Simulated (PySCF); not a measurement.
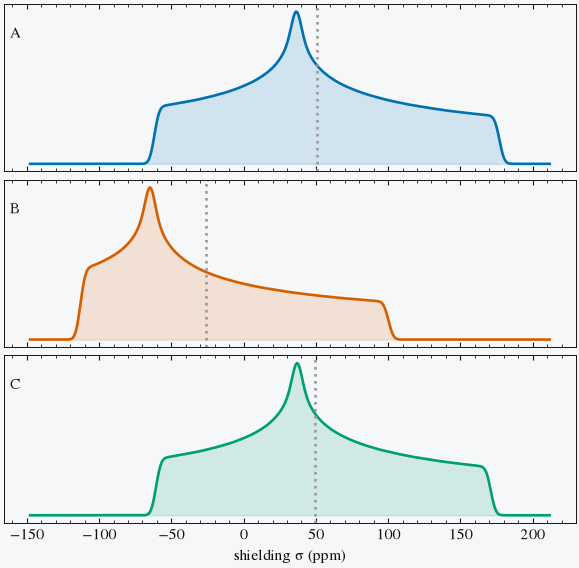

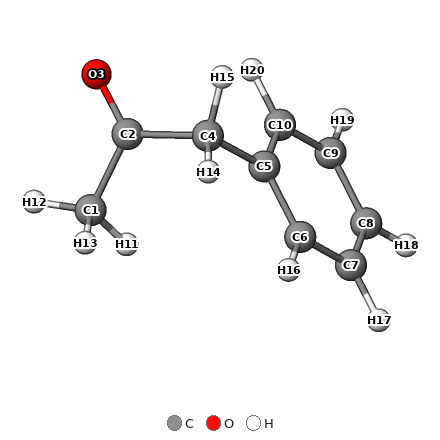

Static powder patterns (¹³C) from GIAO shielding tensors of C₉H₁₀O, SMILES CC(=O)Cc1ccccc1, ωB97X-D/pcSseg-1 in PySCF 2.14.0, at a PBE0-D3(BJ)/def2-SVP geometry (no frequency check); absolute shielding, one fixed geometry of the isolated molecule without any motion, no dipolar terms. The dotted line is the isotropic value; skew is 3(σiso − σ22)/span.

### The patterns belong to C8, C2 and C10, from the top. Give the principal values, span and skew.

C8: σ11, σ22, σ33 = −62, 36, 177 ppm, isotropic 51, span 239 ppm, skew 0.18; C2: σ11, σ22, σ33 = −113, −65, 100 ppm, isotropic −26, span 213 ppm, skew 0.55; C10: σ11, σ22, σ33 = −61, 37, 171 ppm, isotropic 49, span 232 ppm, skew 0.16.

Known limits of this run: one conformer of a flexible molecule.

Timing: the wB97X-D/pcSseg-1 NMR shielding run behind this (20 atoms in its input) took 50 s of wall time on one thread (processor not recorded).
